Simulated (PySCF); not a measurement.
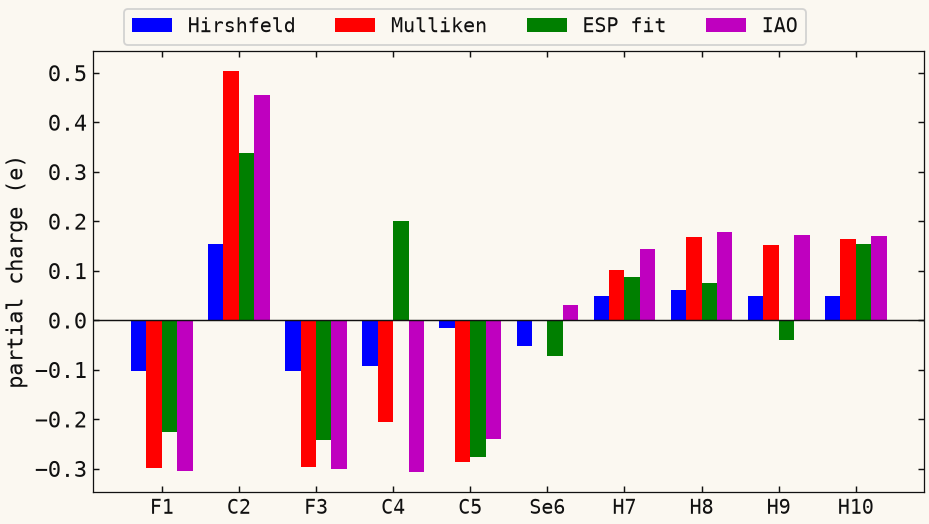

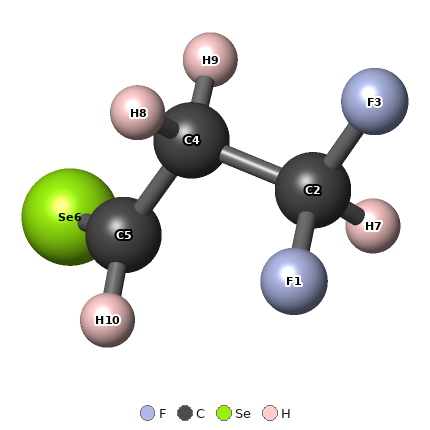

Atomic charges of C₃H₄F₂Se, SMILES FC(F)CC=[Se] by 4 schemes, PBE0/pcSseg-1 in PySCF 2.14.0, at a GFN2-xTB geometry (no frequency check).

**Which scheme gives the smallest charges overall?**

Hirshfeld: mean absolute charge Hirshfeld 0.07, ESP fit 0.17, Mulliken 0.22, IAO 0.23 e.

**Which atom is the most negative in each scheme?**

Hirshfeld: F3 (−0.10 e), F1 (−0.10 e) and C4 (−0.09 e); Mulliken: F1 (−0.30 e) and F3 (−0.30 e); ESP fit: C5 (−0.28 e); IAO: C4 (−0.31 e), F1 (−0.30 e) and F3 (−0.30 e).

Note: the tight-binding geometry is rougher than a DFT one and adds to the error; one conformer of a flexible molecule.

Time and hardware: the PBE0/pcSseg-1 NMR shielding run behind this (10 atoms in its input) took 37 s on one thread (processor not recorded).
